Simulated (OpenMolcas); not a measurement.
**C2H8N2 (ethylenediamine) at CCSD(T)/ANO-S-VDZ**

Aim: the vertical singlet–triplet gap of C2H8N2 (ethylenediamine) at CCSD(T)/ANO-S-VDZ, from 2 runs. 

The results are computed with OpenMolcas 26.06.

2 further runs of the same task are left out: 2 set aside as unsound or not needed.

## 1. The molecule

C2H8N2: 12 atoms, total charge 0, spin state singlet. SMILES: `NCCN`. The coordinates come from a GFN2-xTB relaxation. This is one conformer, not always the lowest.

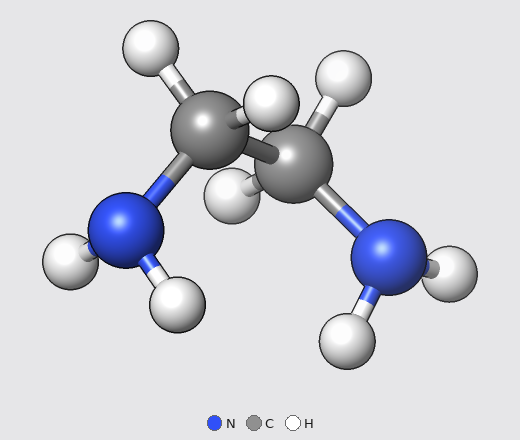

Viewed from a chosen angle; nitrogen blue, carbon grey, hydrogen white.

## 2. The energy at CCSD(T)/ANO-S-VDZ

input.xyz

```xyz
12

N     -0.733450     1.205950    -0.682240
C     -0.336850     0.579110     0.569140
C      0.897110    -0.313550     0.354050
N      0.670840    -1.510350    -0.433750
H     -1.059460     0.507030    -1.343590
H     -1.493070     1.859470    -0.529680
H     -0.075410     1.376040     1.269660
H     -1.140890    -0.026010     1.027640
H      1.668550     0.272880    -0.147880
H      1.275490    -0.627840     1.330790
H      0.409540    -1.262170    -1.381730
H     -0.082400    -2.060560    -0.032410
```

job.input

```
&GATEWAY
Coord
input.xyz
Basis
ANO-S-VDZ
Group
NoSym
&SEWARD
&SCF
PrOrbitals
0
&RASSCF
FileOrb
$Project.ScfOrb
Spin
1
Nactel
0 0 0
Inactive
17
Ras2
0
OutOrbitals
Canonical
OrbListing
Nothing
&MOTRA
JobIph
Frozen
4
&CCSDT
CCT
Triples
2
Iterations
50
Extrapolation
5 4
```

On the command line:

```sh
export MOLCAS_MEM=1860
pymolcas job.input > job.log
```

Output (excerpt; [...] marks lines left out):

```text
--- Start Module: gateway ---
[...]
--- Stop Module: gateway /rc=_RC_ALL_IS_WELL_ ---
[...]
      Basis functions           52
[...]
       Convergence after  11 Iterations
[...]
::    Total SCF energy                               -189.1926618778
[...]
      Total spin, S                                     0.0000000000
[...]
      Number of active orbitals                  0
[...]
      Spin quantum number                      0.0
[...]
      Active orbitals                            0
[...]
      Number of CSFs                             1
[...]
      Number of root(s) required                 1
[...]
      Convergence after  4 iterations
[...]
      Natural orbitals and occupation numbers for root  1
      ************************************************************************************************************************
      *                                                    Final results                                                     *
      ************************************************************************************************************************
[...]
::    RASSCF root number  1 Total energy:   -189.19266188
[...]
      Total electronic charge=   34.000000
      Total            charge=   -0.000000
[...]
      Dipole Moment (debye):
      Origin of the operator (angstrom)=    0.0890   -0.0173   -0.0725
                   X= -3.0351E+00               Y=  3.9571E-01               Z=  9.2518E-01           Total=  3.1976E+00
      Quadrupole Moment (debye*angstrom):
[...]
--- Start Module: motra ---
[...]
      *** WARNING: Default frozen orbitals is overwritten by user input.
      *** Default values:   4
[...]
--- Stop Module: motra /rc=_RC_ALL_IS_WELL_ ---
--- Start Module: ccsdt ---
[...]
      Convergence after                    10  Iterations
      Total energy (diff) :    -189.60229641       0.00000007
[...]
 METHOD                       : CCSD+T(CCSD)+<T3(1)WT1> = CCSD(T)
[...]
       CCSD     =      -189.6022964055394
[...]
--- Stop Module: ccsdt /rc=_RC_ALL_IS_WELL_ ---
[...]
```

Run time: 9.9 s. Hardware: 1 thread of Arm Neoverse V1, shared host; peak memory 0.38 GiB.

## 3. The triplet at the same level

input.xyz is that of step 2.

job.inp

```
* C2H8N2 CCSD(T)
&GATEWAY
COORD=input.xyz
BASIS=ANO-S-VDZ
GROUP=NoSym
&SEWARD
&SCF
UHF
SPIN=3
PRORBITALS=0
&RASSCF
FILEORB=$Project.UnaOrb
SPIN=3
NACTEL=2 0 0
INACTIVE=16
RAS2=2
OUTORBITALS=Canonical
ORBLISTING=Nothing
&MOTRA
JOBIPH
FROZEN=4
&CCSDT
CCT
TRIPLES=3
ITERATIONS=50
EXTRAPOLATION=5 4
```

On the command line:

```sh
export MOLCAS_MEM=1860
pymolcas job.inp > job.log
```

Output (excerpt; [...] marks lines left out):

```text
--- Start Module: gateway ---
[...]
--- Stop Module: gateway /rc=_RC_ALL_IS_WELL_ ---
[...]
      Basis functions           52
[...]
       Convergence after  23 Iterations
[...]
::    Total SCF energy                               -188.9900149721
[...]
      Total spin, S                                     1.0032827974
[...]
      Number of active orbitals                  2
[...]
      Spin quantum number                      1.0
[...]
      Active orbitals                            2
[...]
      Number of CSFs                             1
[...]
      Number of root(s) required                 1
[...]
      Convergence after  9 iterations
[...]
      printout of CI-coefficients larger than  0.05 for root  1
      energy=    -188.986868
      conf/sym  11     Coeff  Weight
             1  uu   1.00000 1.00000
      Natural orbitals and occupation numbers for root  1
      sym 1:   1.000000   1.000000
      ************************************************************************************************************************
      *                                                    Final results                                                     *
[...]
::    RASSCF root number  1 Total energy:   -188.98686768
[...]
      Total electronic charge=   34.000000
      Total            charge=   -0.000000
[...]
      Dipole Moment (debye):
      Origin of the operator (angstrom)=    0.0890   -0.0173   -0.0725
                   X= -4.0031E-01               Y=  1.6951E+00               Z=  2.5401E+00           Total=  3.0799E+00
      Quadrupole Moment (debye*angstrom):
[...]
--- Start Module: motra ---
[...]
      *** WARNING: Default frozen orbitals is overwritten by user input.
      *** Default values:   4
[...]
--- Stop Module: motra /rc=_RC_ALL_IS_WELL_ ---
--- Start Module: ccsdt ---
[...]
      Convergence after                    17  Iterations
      Total energy (diff) :    -189.38686622      -0.00000008
[...]
 METHOD                       : CCSD+T(CCSD)+<T3(1)WT1>+<T3(1)UT2> = CCSD(T)
[...]
       CCSD     =      -189.3868662174960
[...]
--- Stop Module: ccsdt /rc=_RC_ALL_IS_WELL_ ---
[...]
```

Run time: 14 s. Hardware: 1 thread of Arm Neoverse V1, shared host; peak memory 0.38 GiB.

## 4. Summary of results

At CCSD(T)/ANO-S-VDZ, 4 core orbitals frozen:

| quantity | value |
| --- | --- |
| singlet: total energy | -189.61007 Eh |
| singlet: dipole moment (mean-field density) | 3.20 D |
| singlet: HOMO energy (Hartree–Fock orbitals) | -10.42 eV |
| singlet: LUMO energy (Hartree–Fock orbitals) | 2.89 eV |
| singlet: HOMO–LUMO gap (Hartree–Fock orbitals) | 13.31 eV |
| singlet: correlation energy (4 core orbitals frozen) | -417.4 mEh |
| singlet: (T) correction | -7.78 mEh |
| triplet: total energy | -189.39552 Eh |
| triplet: (T) correction | -8.65 mEh |
| vertical energy of the triplet above the singlet | 5.838 eV |

In words: At this shape the triplet lies 5.84 eV (563 kJ/mol) above the singlet. Mulliken charges (singlet) of the mean-field density run from -0.62 on N1 to +0.28 on H6; they depend strongly on the basis. The triples (singlet) make up 1.9 % of the correlation energy.
